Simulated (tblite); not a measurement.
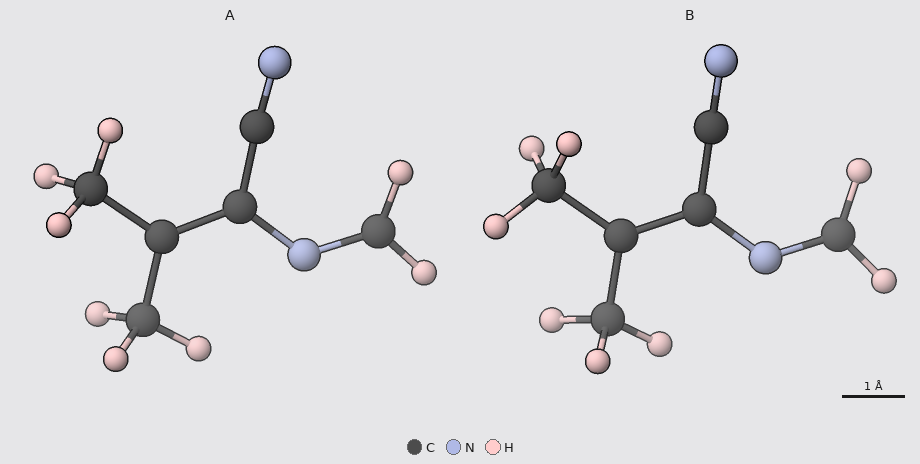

Two geometries of C₆H₈N₂, drawn at one scale. One is the start of a relaxation, the other its converged end. Style: ball-and-stick. Shown at a tilt.

Theory: GFN2-xTB geometry optimisation, gas phase in tblite. 

> Which one is relaxed?

Structure A is the relaxed one. Over 94 geometry steps the energy falls by 0.294 eV. The atom that moves furthest after the best rigid fit is an H atom (0.65 Å). Largest moves by element: H 0.65 Å, N 0.29 Å, C 0.18 Å. Among the contacts that change: C–H 1.124 → 1.090 Å, C–C 1.444 → 1.422 Å, C–N 1.169 → 1.148 Å, C–C 1.468 → 1.489 Å. Among the angles between lasting bonds that change: C–N–C 128.7° → 122.5°, C–C–H 114.9° → 110.5°, C–C–C 116.5° → 120.8°. Groups turn about C–C by about 30°, C–N by about 25°. Cost: 1.7 s on 1 thread of Intel(R) Xeon(R) Processor @ 2.50GHz, with other jobs on the host.
